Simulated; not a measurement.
Single-point calculation of InH$_{3}$

- system: InH$_{3}$
- method: MP2/def2-TZVP, RHF, core potentials def2-TZVP

The geometry was optimised with r2SCAN/def2-SVP.

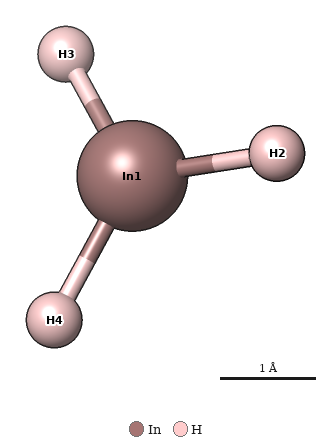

**Figure 1.** The structure (ball-and-stick view, seen at a tilt; atoms are numbered from 1 in the order of the input). Sticks mark near contacts. Bond lengths as drawn: H–In 1.73 Å.

**Summary**

```csv
quantity,value
outcome,converged
total energy,−191.206148 hartree
SCF energy,−190.913613 hartree
MP2 energy,−191.206148 hartree
correlation energy,−0.292535 hartree
basis functions,68
SCF solution under orbital rotations,stable
hardware,"1 thread of Arm Neoverse V2, 24 GiB of memory available, shared host"
wall time,0.6 s
peak memory,0.093 GiB
```

**Input file**
```yaml
basis:
  gaussian: {orbitals: def2-TZVP}
crystal:
  periodic: [false, false, false]
  atoms:
    - {symbol: In, position_ang: [0.882956, -0.106880, 1.465136]}
    - {symbol: H, position_ang: [-0.000492, 1.248253, 2.080200]}
    - {symbol: H, position_ang: [2.361564, 0.143947, 0.601419]}
    - {symbol: H, position_ang: [0.284772, -1.712520, 1.708644]}
total_charge: 0
correlation: {method: mp2, frozen_orbitals: {H: 0, In: 4}}
```

Command:
```bash
dft run run.yaml --threads 1 --pin off --max-ram 3480MiB --events-out events.jsonl --progress --plain --runs-dir runs
```

**Output**
```
Functional definition: HF
  name "HF"
  exchange = exact_x
  correlation = 0
638 factors; integrals over basis functions are off by at most 8.0e-4 eV
mean field evaluation 1: about -5194.6175 eV, gradient 9.3e0 eV
mean field evaluation 2: about -5194.6177 eV, gradient 9.3e0 eV
mean field evaluation 4: about -5195.0200 eV, gradient 1.3e0 eV
mean field evaluation 8: about -5195.0241 eV, gradient 9.3e-5 eV
mean field -5195.02406854 eV, -190.9136132052 hartree, gradient 6.1e-7 eV, S^2 0.000000; 0 other end points of the search recorded, 0 dependent functions left out
4 core orbitals not correlated: weight in the atoms' cores, before any rotation towards them, 1.000 or more for the frozen orbitals, at most 0.000 for the correlated occupied ones
reference -5195.02406854 eV, -190.9136132052 hartree; 8, 8 occupied and 56, 56 virtual orbitals, 638 factors
second order -7.96028820 eV of doubles, -0.00000000 eV of singles
Total energy: -5202.98435675 eV, -191.2061484010 hartree
```
